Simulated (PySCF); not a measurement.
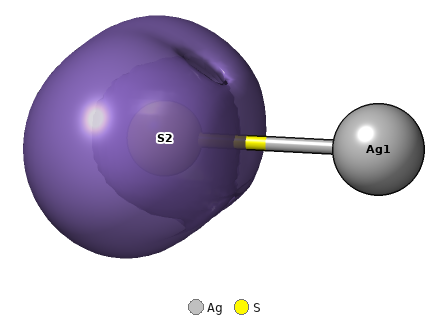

Figure 1: AgS (doublet). Isosurface of the electron localisation function at 0.75 (purple), seen from one side. Core shells and regions of very low density are left out.

Method: PBE0/x2c-TZVPPall, spin-free X2C-1e, Gaussian nucleus, at a bond length of 2.303 Å (PySCF).

```yaml
atoms:
  - { symbol: Ag, position_ang: [0.0000, 0.0000, -0.5302] }
  - { symbol: S, position_ang: [0.0000, 0.0000, 1.7728] }
```

### What do the ELF domains correspond to?

The surface consists of one ring or bowl of non-bonding electrons around S.

Values along some short contacts:
Ag–S (2.30 Å): the ELF peaks at about 0.80 in the valence shell of S, 0.9 Å from its nucleus, and is about 0.35 at the midpoint.
